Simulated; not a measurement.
**Molecular dynamics, with input and output: BSiAsH6 (part 1 of 3)**

The run: molecular dynamics of BSiAsH6. Method and program: RKS PBE/def2-SVP.

It belongs to a series of runs on one base structure; here: dynamics from the highest image of the converged band. Figures and captions count atoms from 1; the log counts them from 0 in places.

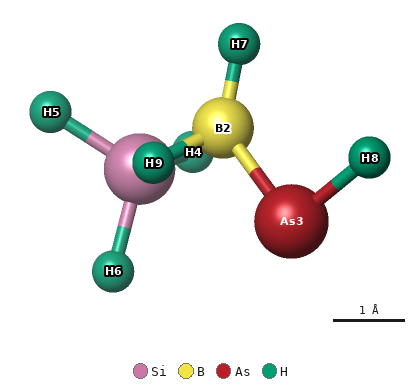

*The structure as given in the input (ball-and-stick view, seen at a tilt; atoms are numbered from 1 in the order of the input).*

Bond lengths as drawn: As–B 1.94 Å, As–H 1.55 Å, B–H 1.21 to 1.28 Å, B–Si 2.05 Å and H–Si 1.50 to 1.51 Å.

## The input
```yaml
crystal:
  periodic: [false, false, false]
  atoms:
    - { symbol: Si, position_ang: [-0.647072, 0.988129, -0.705931] }
    - { symbol: B, position_ang: [0.559789, -0.464087, 0.094567] }
    - { symbol: As, position_ang: [-0.063194, -1.510861, 1.604509] }
    - { symbol: H, position_ang: [-1.291749, 0.429792, -1.954187] }
    - { symbol: H, position_ang: [0.154557, 2.198314, -1.101254] }
    - { symbol: H, position_ang: [-1.731453, 1.428823, 0.242736] }
    - { symbol: H, position_ang: [1.497421, -0.758815, -0.617583] }
    - { symbol: H, position_ang: [0.860742, -2.750618, 1.445016] }
    - { symbol: H, position_ang: [0.660967, 0.439332, 0.992119] }
basis:
  gaussian: { orbitals: def2-SVP }
hamiltonian:
  xc: pbe
md:
  timestep: 0.5
  n_steps: 200
  ensemble: nve
  temperature: 100.0
  initial_velocities: maxwell_boltzmann
  seed: 3396
```

Launch command:
```bash
dft run input.yaml --threads 2 --pin off --max-ram 3072MiB --backend cpu --events-out ev --progress --plain --runs-dir out
```

## What the program printed
```
Engine: dft, x86_64-unknown-linux-gnu
Functional definition: PBE
  parameter kappa = 0.804
  parameter beta = 0.06672455060314922
  exchange = pbe_x(kappa = kappa, mu = beta*pi^2/3)
  correlation = pbe_c(beta = beta)
1061 factors; their error is unknown
mean field evaluation 1: about -69459.0977 eV, gradient 4.5e1 eV
mean field evaluation 2: about -69433.8482 eV, gradient 8.5e1 eV
mean field evaluation 4: about -69465.6432 eV, gradient 9.9e0 eV
mean field evaluation 8: about -69466.0493 eV, gradient 2.1e-1 eV
mean field evaluation 16: about -69465.9745 eV, gradient 1.5e-4 eV
mean field -69465.97454733 eV, -2552.8274788856 hartree, gradient 2.5e-5 eV, S^2 0.000000; 0 other end points of the search recorded, 0 dependent functions left out
the calculation of the forces begins
reference -69465.97458168 eV, -2552.8274801480 hartree; 29, 29 occupied and 65, 65 virtual orbitals, 1061 factors
md step     0: t =     0.00 fs  T =   100.0 K  F+E_penalty+E_count = -69465.97454733 eV  E_kin = 0.090482 eV  conserved = -69465.88406533 eV  (28 SCF iters)
these checks for a lower state are left out or cut short: starts, cluster_reference, orbital_swaps, neighbouring_geometries, increment
1061 factors; their error is unknown
mean field -69465.97353525 eV, -2552.8274416925 hartree, gradient 2.0e-5 eV, S^2 0.000000; 0 other end points of the search recorded, 0 dependent functions left out
the calculation of the forces begins
reference -69465.97356961 eV, -2552.8274429550 hartree; 29, 29 occupied and 65, 65 virtual orbitals, 1061 factors
md step     1: t =     0.50 fs  T =    98.9 K  F+E_penalty+E_count = -69465.97353525 eV  E_kin = 0.089477 eV  conserved = -69465.88405811 eV  (30 SCF iters)
[... from here on the SCF iterations and repeated set-up lines of each step are left out, up to the last step ...]
md step     2: t =     1.00 fs  T =    95.9 K  F+E_penalty+E_count = -69465.97079063 eV  E_kin = 0.086756 eV  conserved = -69465.88403421 eV  (30 SCF iters)
md step     3: t =     1.50 fs  T =    91.4 K  F+E_penalty+E_count = -69465.96669291 eV  E_kin = 0.082695 eV  conserved = -69465.88399792 eV  (30 SCF iters)
md step     4: t =     2.00 fs  T =    86.0 K  F+E_penalty+E_count = -69465.96181493 eV  E_kin = 0.077859 eV  conserved = -69465.88395580 eV  (30 SCF iters)
md step     5: t =     2.50 fs  T =    80.6 K  F+E_penalty+E_count = -69465.95682004 eV  E_kin = 0.072904 eV  conserved = -69465.88391596 eV  (24 SCF iters)
md step     6: t =     3.00 fs  T =    75.6 K  F+E_penalty+E_count = -69465.95233509 eV  E_kin = 0.068449 eV  conserved = -69465.88388620 eV  (23 SCF iters)
md step     7: t =     3.50 fs  T =    71.8 K  F+E_penalty+E_count = -69465.94882808 eV  E_kin = 0.064956 eV  conserved = -69465.88387211 eV  (23 SCF iters)
md step     8: t =     4.00 fs  T =    69.2 K  F+E_penalty+E_count = -69465.94651971 eV  E_kin = 0.062644 eV  conserved = -69465.88387613 eV  (23 SCF iters)
md step     9: t =     4.50 fs  T =    67.9 K  F+E_penalty+E_count = -69465.94534879 eV  E_kin = 0.061453 eV  conserved = -69465.88389619 eV  (23 SCF iters)
md step    10: t =     5.00 fs  T =    67.5 K  F+E_penalty+E_count = -69465.94500192 eV  E_kin = 0.061075 eV  conserved = -69465.88392702 eV  (24 SCF iters)
md step    11: t =     5.50 fs  T =    67.5 K  F+E_penalty+E_count = -69465.94499543 eV  E_kin = 0.061034 eV  conserved = -69465.88396132 eV  (24 SCF iters)
md step    12: t =     6.00 fs  T =    67.2 K  F+E_penalty+E_count = -69465.94478859 eV  E_kin = 0.060797 eV  conserved = -69465.88399171 eV  (30 SCF iters)
md step    13: t =     6.50 fs  T =    66.2 K  F+E_penalty+E_count = -69465.94389951 eV  E_kin = 0.059887 eV  conserved = -69465.88401226 eV  (30 SCF iters)
md step    14: t =     7.00 fs  T =    64.1 K  F+E_penalty+E_count = -69465.94199918 eV  E_kin = 0.057979 eV  conserved = -69465.88401989 eV  (30 SCF iters)
md step    15: t =     7.50 fs  T =    60.7 K  F+E_penalty+E_count = -69465.93896579 eV  E_kin = 0.054952 eV  conserved = -69465.88401374 eV  (30 SCF iters)
md step    16: t =     8.00 fs  T =    56.3 K  F+E_penalty+E_count = -69465.93489625 eV  E_kin = 0.050902 eV  conserved = -69465.88399458 eV  (30 SCF iters)
md step    17: t =     8.50 fs  T =    51.0 K  F+E_penalty+E_count = -69465.93008215 eV  E_kin = 0.046115 eV  conserved = -69465.88396743 eV  (30 SCF iters)
md step    18: t =     9.00 fs  T =    45.3 K  F+E_penalty+E_count = -69465.92494864 eV  E_kin = 0.041013 eV  conserved = -69465.88393586 eV  (23 SCF iters)
md step    19: t =     9.50 fs  T =    39.9 K  F+E_penalty+E_count = -69465.91998676 eV  E_kin = 0.036081 eV  conserved = -69465.88390563 eV  (22 SCF iters)
md step    20: t =    10.00 fs  T =    35.1 K  F+E_penalty+E_count = -69465.91567439 eV  E_kin = 0.031794 eV  conserved = -69465.88388051 eV  (29 SCF iters)
md step    21: t =    10.50 fs  T =    31.5 K  F+E_penalty+E_count = -69465.91240963 eV  E_kin = 0.028546 eV  conserved = -69465.88386356 eV  (23 SCF iters)
md step    22: t =    11.00 fs  T =    29.4 K  F+E_penalty+E_count = -69465.91045842 eV  E_kin = 0.026601 eV  conserved = -69465.88385727 eV  (23 SCF iters)
md step    23: t =    11.50 fs  T =    28.8 K  F+E_penalty+E_count = -69465.90992129 eV  E_kin = 0.026059 eV  conserved = -69465.88386181 eV  (23 SCF iters)
md step    24: t =    12.00 fs  T =    29.7 K  F+E_penalty+E_count = -69465.91072700 eV  E_kin = 0.026851 eV  conserved = -69465.88387616 eV  (24 SCF iters)
md step    25: t =    12.50 fs  T =    31.8 K  F+E_penalty+E_count = -69465.91264942 eV  E_kin = 0.028751 eV  conserved = -69465.88389819 eV  (24 SCF iters)
md step    26: t =    13.00 fs  T =    34.7 K  F+E_penalty+E_count = -69465.91534443 eV  E_kin = 0.031420 eV  conserved = -69465.88392409 eV  (24 SCF iters)
md step    27: t =    13.50 fs  T =    38.1 K  F+E_penalty+E_count = -69465.91840446 eV  E_kin = 0.034454 eV  conserved = -69465.88395036 eV  (24 SCF iters)
md step    28: t =    14.00 fs  T =    41.4 K  F+E_penalty+E_count = -69465.92141741 eV  E_kin = 0.037444 eV  conserved = -69465.88397353 eV  (23 SCF iters)
md step    29: t =    14.50 fs  T =    44.2 K  F+E_penalty+E_count = -69465.92402378 eV  E_kin = 0.040033 eV  conserved = -69465.88399033 eV  (23 SCF iters)
md step    30: t =    15.00 fs  T =    46.4 K  F+E_penalty+E_count = -69465.92596524 eV  E_kin = 0.041966 eV  conserved = -69465.88399934 eV  (30 SCF iters)
md step    31: t =    15.50 fs  T =    47.7 K  F+E_penalty+E_count = -69465.92711325 eV  E_kin = 0.043115 eV  conserved = -69465.88399840 eV  (30 SCF iters)
md step    32: t =    16.00 fs  T =    48.1 K  F+E_penalty+E_count = -69465.92748681 eV  E_kin = 0.043497 eV  conserved = -69465.88398971 eV  (30 SCF iters)
md step    33: t =    16.50 fs  T =    47.8 K  F+E_penalty+E_count = -69465.92723929 eV  E_kin = 0.043266 eV  conserved = -69465.88397316 eV  (30 SCF iters)
md step    34: t =    17.00 fs  T =    47.2 K  F+E_penalty+E_count = -69465.92663922 eV  E_kin = 0.042687 eV  conserved = -69465.88395216 eV  (23 SCF iters)
md step    35: t =    17.50 fs  T =    46.5 K  F+E_penalty+E_count = -69465.92602547 eV  E_kin = 0.042096 eV  conserved = -69465.88392990 eV  (23 SCF iters)
md step    36: t =    18.00 fs  T =    46.2 K  F+E_penalty+E_count = -69465.92575444 eV  E_kin = 0.041844 eV  conserved = -69465.88391022 eV  (23 SCF iters)
md step    37: t =    18.50 fs  T =    46.7 K  F+E_penalty+E_count = -69465.92613949 eV  E_kin = 0.042243 eV  conserved = -69465.88389669 eV  (23 SCF iters)
md step    38: t =    19.00 fs  T =    48.1 K  F+E_penalty+E_count = -69465.92739440 eV  E_kin = 0.043502 eV  conserved = -69465.88389198 eV  (23 SCF iters)
md step    39: t =    19.50 fs  T =    50.5 K  F+E_penalty+E_count = -69465.92959203 eV  E_kin = 0.045695 eV  conserved = -69465.88389723 eV  (23 SCF iters)
md step    40: t =    20.00 fs  T =    53.9 K  F+E_penalty+E_count = -69465.93264823 eV  E_kin = 0.048737 eV  conserved = -69465.88391147 eV  (23 SCF iters)
md step    41: t =    20.50 fs  T =    57.9 K  F+E_penalty+E_count = -69465.93633671 eV  E_kin = 0.052405 eV  conserved = -69465.88393204 eV  (23 SCF iters)
md step    42: t =    21.00 fs  T =    62.3 K  F+E_penalty+E_count = -69465.94033074 eV  E_kin = 0.056376 eV  conserved = -69465.88395488 eV  (29 SCF iters)
md step    43: t =    21.50 fs  T =    66.6 K  F+E_penalty+E_count = -69465.94426342 eV  E_kin = 0.060287 eV  conserved = -69465.88397633 eV  (29 SCF iters)
md step    44: t =    22.00 fs  T =    70.5 K  F+E_penalty+E_count = -69465.94778954 eV  E_kin = 0.063796 eV  conserved = -69465.88399307 eV  (28 SCF iters)
md step    45: t =    22.50 fs  T =    73.6 K  F+E_penalty+E_count = -69465.95063876 eV  E_kin = 0.066636 eV  conserved = -69465.88400256 eV  (29 SCF iters)
md step    46: t =    23.00 fs  T =    75.9 K  F+E_penalty+E_count = -69465.95265194 eV  E_kin = 0.068647 eV  conserved = -69465.88400473 eV  (29 SCF iters)
md step    47: t =    23.50 fs  T =    77.1 K  F+E_penalty+E_count = -69465.95379174 eV  E_kin = 0.069793 eV  conserved = -69465.88399848 eV  (29 SCF iters)
md step    48: t =    24.00 fs  T =    77.5 K  F+E_penalty+E_count = -69465.95414280 eV  E_kin = 0.070156 eV  conserved = -69465.88398655 eV  (29 SCF iters)
md step    49: t =    24.50 fs  T =    77.3 K  F+E_penalty+E_count = -69465.95388789 eV  E_kin = 0.069917 eV  conserved = -69465.88397040 eV  (29 SCF iters)
md step    50: t =    25.00 fs  T =    76.6 K  F+E_penalty+E_count = -69465.95328221 eV  E_kin = 0.069331 eV  conserved = -69465.88395161 eV  (29 SCF iters)
md step    51: t =    25.50 fs  T =    75.9 K  F+E_penalty+E_count = -69465.95262272 eV  E_kin = 0.068690 eV  conserved = -69465.88393240 eV  (29 SCF iters)
md step    52: t =    26.00 fs  T =    75.5 K  F+E_penalty+E_count = -69465.95221403 eV  E_kin = 0.068300 eV  conserved = -69465.88391431 eV  (29 SCF iters)
md step    53: t =    26.50 fs  T =    75.6 K  F+E_penalty+E_count = -69465.95233709 eV  E_kin = 0.068437 eV  conserved = -69465.88390018 eV  (30 SCF iters)
md step    54: t =    27.00 fs  T =    76.6 K  F+E_penalty+E_count = -69465.95321397 eV  E_kin = 0.069322 eV  conserved = -69465.88389213 eV  (30 SCF iters)
md step    55: t =    27.50 fs  T =    78.6 K  F+E_penalty+E_count = -69465.95497561 eV  E_kin = 0.071084 eV  conserved = -69465.88389122 eV  (30 SCF iters)
md step    56: t =    28.00 fs  T =    81.5 K  F+E_penalty+E_count = -69465.95763576 eV  E_kin = 0.073737 eV  conserved = -69465.88389889 eV  (30 SCF iters)
md step    57: t =    28.50 fs  T =    85.3 K  F+E_penalty+E_count = -69465.96107156 eV  E_kin = 0.077156 eV  conserved = -69465.88391532 eV  (30 SCF iters)
md step    58: t =    29.00 fs  T =    89.6 K  F+E_penalty+E_count = -69465.96502231 eV  E_kin = 0.081083 eV  conserved = -69465.88393920 eV  (30 SCF iters)
md step    59: t =    29.50 fs  T =    94.1 K  F+E_penalty+E_count = -69465.96911168 eV  E_kin = 0.085144 eV  conserved = -69465.88396805 eV  (30 SCF iters)
md step    60: t =    30.00 fs  T =    98.2 K  F+E_penalty+E_count = -69465.97289374 eV  E_kin = 0.088897 eV  conserved = -69465.88399640 eV  (30 SCF iters)
md step    61: t =    30.50 fs  T =   101.6 K  F+E_penalty+E_count = -69465.97592617 eV  E_kin = 0.091907 eV  conserved = -69465.88401884 eV  (30 SCF iters)
md step    62: t =    31.00 fs  T =   103.7 K  F+E_penalty+E_count = -69465.97785369 eV  E_kin = 0.093822 eV  conserved = -69465.88403165 eV  (30 SCF iters)
md step    63: t =    31.50 fs  T =   104.4 K  F+E_penalty+E_count = -69465.97848210 eV  E_kin = 0.094451 eV  conserved = -69465.88403071 eV  (28 SCF iters)
md step    64: t =    32.00 fs  T =   103.7 K  F+E_penalty+E_count = -69465.97783381 eV  E_kin = 0.093818 eV  conserved = -69465.88401580 eV  (30 SCF iters)
md step    65: t =    32.50 fs  T =   101.9 K  F+E_penalty+E_count = -69465.97615600 eV  E_kin = 0.092167 eV  conserved = -69465.88398854 eV  (29 SCF iters)
md step    66: t =    33.00 fs  T =    99.4 K  F+E_penalty+E_count = -69465.97388463 eV  E_kin = 0.089930 eV  conserved = -69465.88395444 eV  (29 SCF iters)
md step    67: t =    33.50 fs  T =    96.9 K  F+E_penalty+E_count = -69465.97156018 eV  E_kin = 0.087640 eV  conserved = -69465.88392055 eV  (30 SCF iters)
md step    68: t =    34.00 fs  T =    94.9 K  F+E_penalty+E_count = -69465.96971758 eV  E_kin = 0.085823 eV  conserved = -69465.88389414 eV  (30 SCF iters)
md step    69: t =    34.50 fs  T =    93.8 K  F+E_penalty+E_count = -69465.96877369 eV  E_kin = 0.084893 eV  conserved = -69465.88388079 eV  (30 SCF iters)
md step    70: t =    35.00 fs  T =    94.0 K  F+E_penalty+E_count = -69465.96894006 eV  E_kin = 0.085057 eV  conserved = -69465.88388352 eV  (29 SCF iters)
md step    71: t =    35.50 fs  T =    95.4 K  F+E_penalty+E_count = -69465.97017912 eV  E_kin = 0.086278 eV  conserved = -69465.88390114 eV  (29 SCF iters)
md step    72: t =    36.00 fs  T =    97.6 K  F+E_penalty+E_count = -69465.97221612 eV  E_kin = 0.088286 eV  conserved = -69465.88392990 eV  (29 SCF iters)
md step    73: t =    36.50 fs  T =   100.2 K  F+E_penalty+E_count = -69465.97459732 eV  E_kin = 0.090633 eV  conserved = -69465.88396438 eV  (29 SCF iters)
md step    74: t =    37.00 fs  T =   102.5 K  F+E_penalty+E_count = -69465.97677906 eV  E_kin = 0.092781 eV  conserved = -69465.88399786 eV  (30 SCF iters)
md step    75: t =    37.50 fs  T =   104.1 K  F+E_penalty+E_count = -69465.97823003 eV  E_kin = 0.094205 eV  conserved = -69465.88402458 eV  (30 SCF iters)
md step    76: t =    38.00 fs  T =   104.4 K  F+E_penalty+E_count = -69465.97852366 eV  E_kin = 0.094483 eV  conserved = -69465.88404017 eV  (30 SCF iters)
md step    77: t =    38.50 fs  T =   103.2 K  F+E_penalty+E_count = -69465.97740830 eV  E_kin = 0.093366 eV  conserved = -69465.88404235 eV  (30 SCF iters)
md step    78: t =    39.00 fs  T =   100.4 K  F+E_penalty+E_count = -69465.97484605 eV  E_kin = 0.090815 eV  conserved = -69465.88403070 eV  (31 SCF iters)
md step    79: t =    39.50 fs  T =    96.2 K  F+E_penalty+E_count = -69465.97101822 eV  E_kin = 0.087011 eV  conserved = -69465.88400710 eV  (31 SCF iters)
md step    80: t =    40.00 fs  T =    91.0 K  F+E_penalty+E_count = -69465.96629606 eV  E_kin = 0.082321 eV  conserved = -69465.88397467 eV  (29 SCF iters)
md step    81: t =    40.50 fs  T =    85.4 K  F+E_penalty+E_count = -69465.96118518 eV  E_kin = 0.077246 eV  conserved = -69465.88393916 eV  (29 SCF iters)
md step    82: t =    41.00 fs  T =    79.9 K  F+E_penalty+E_count = -69465.95624407 eV  E_kin = 0.072338 eV  conserved = -69465.88390625 eV  (28 SCF iters)
md step    83: t =    41.50 fs  T =    75.3 K  F+E_penalty+E_count = -69465.95199407 eV  E_kin = 0.068113 eV  conserved = -69465.88388121 eV  (30 SCF iters)
md step    84: t =    42.00 fs  T =    71.8 K  F+E_penalty+E_count = -69465.94883281 eV  E_kin = 0.064965 eV  conserved = -69465.88386831 eV  (31 SCF iters)
md step    85: t =    42.50 fs  T =    69.7 K  F+E_penalty+E_count = -69465.94696577 eV  E_kin = 0.063096 eV  conserved = -69465.88386982 eV  (31 SCF iters)
md step    86: t =    43.00 fs  T =    69.1 K  F+E_penalty+E_count = -69465.94637089 eV  E_kin = 0.062485 eV  conserved = -69465.88388586 eV  (31 SCF iters)
md step    87: t =    43.50 fs  T =    69.5 K  F+E_penalty+E_count = -69465.94680168 eV  E_kin = 0.062889 eV  conserved = -69465.88391293 eV  (31 SCF iters)
md step    88: t =    44.00 fs  T =    70.6 K  F+E_penalty+E_count = -69465.94783410 eV  E_kin = 0.063888 eV  conserved = -69465.88394655 eV  (31 SCF iters)
md step    89: t =    44.50 fs  T =    71.8 K  F+E_penalty+E_count = -69465.94894160 eV  E_kin = 0.064961 eV  conserved = -69465.88398048 eV  (31 SCF iters)
md step    90: t =    45.00 fs  T =    72.5 K  F+E_penalty+E_count = -69465.94959101 eV  E_kin = 0.065582 eV  conserved = -69465.88400912 eV  (31 SCF iters)
md step    91: t =    45.50 fs  T =    72.2 K  F+E_penalty+E_count = -69465.94933698 eV  E_kin = 0.065310 eV  conserved = -69465.88402721 eV  (31 SCF iters)
md step    92: t =    46.00 fs  T =    70.6 K  F+E_penalty+E_count = -69465.94790271 eV  E_kin = 0.063872 eV  conserved = -69465.88403060 eV  (31 SCF iters)
md step    93: t =    46.50 fs  T =    67.7 K  F+E_penalty+E_count = -69465.94523597 eV  E_kin = 0.061216 eV  conserved = -69465.88401950 eV  (30 SCF iters)
md step    94: t =    47.00 fs  T =    63.6 K  F+E_penalty+E_count = -69465.94152195 eV  E_kin = 0.057527 eV  conserved = -69465.88399531 eV  (31 SCF iters)
md step    95: t =    47.50 fs  T =    58.8 K  F+E_penalty+E_count = -69465.93715900 eV  E_kin = 0.053198 eV  conserved = -69465.88396094 eV  (31 SCF iters)
md step    96: t =    48.00 fs  T =    53.9 K  F+E_penalty+E_count = -69465.93269718 eV  E_kin = 0.048774 eV  conserved = -69465.88392292 eV  (23 SCF iters)
md step    97: t =    48.50 fs  T =    49.6 K  F+E_penalty+E_count = -69465.92874124 eV  E_kin = 0.044852 eV  conserved = -69465.88388880 eV  (23 SCF iters)
md step    98: t =    49.00 fs  T =    46.4 K  F+E_penalty+E_count = -69465.92583821 eV  E_kin = 0.041974 eV  conserved = -69465.88386428 eV  (22 SCF iters)
md step    99: t =    49.50 fs  T =    44.8 K  F+E_penalty+E_count = -69465.92437517 eV  E_kin = 0.040520 eV  conserved = -69465.88385472 eV  (23 SCF iters)
md step   100: t =    50.00 fs  T =    44.9 K  F+E_penalty+E_count = -69465.92450103 eV  E_kin = 0.040639 eV  conserved = -69465.88386225 eV  (23 SCF iters)
md step   101: t =    50.50 fs  T =    46.7 K  F+E_penalty+E_count = -69465.92609697 eV  E_kin = 0.042212 eV  conserved = -69465.88388501 eV  (23 SCF iters)
md step   102: t =    51.00 fs  T =    49.6 K  F+E_penalty+E_count = -69465.92880344 eV  E_kin = 0.044885 eV  conserved = -69465.88391832 eV  (29 SCF iters)
md step   103: t =    51.50 fs  T =    53.2 K  F+E_penalty+E_count = -69465.93209550 eV  E_kin = 0.048140 eV  conserved = -69465.88395509 eV  (22 SCF iters)
md step   104: t =    52.00 fs  T =    56.8 K  F+E_penalty+E_count = -69465.93539164 eV  E_kin = 0.051404 eV  conserved = -69465.88398810 eV  (24 SCF iters)
md step   105: t =    52.50 fs  T =    59.9 K  F+E_penalty+E_count = -69465.93816813 eV  E_kin = 0.054157 eV  conserved = -69465.88401119 eV  (30 SCF iters)
md step   106: t =    53.00 fs  T =    61.9 K  F+E_penalty+E_count = -69465.94005551 eV  E_kin = 0.056035 eV  conserved = -69465.88402073 eV  (30 SCF iters)
md step   107: t =    53.50 fs  T =    62.9 K  F+E_penalty+E_count = -69465.94089605 eV  E_kin = 0.056881 eV  conserved = -69465.88401540 eV  (30 SCF iters)
```

Run time: the PBE/def2-SVP dynamics run behind this (9 atoms in its input) took 3.3 min of wall time on 2 threads of AMD EPYC 7R13 (Zen 3), with a peak memory of 0.16 GiB. The host was shared, and the program was a development build.
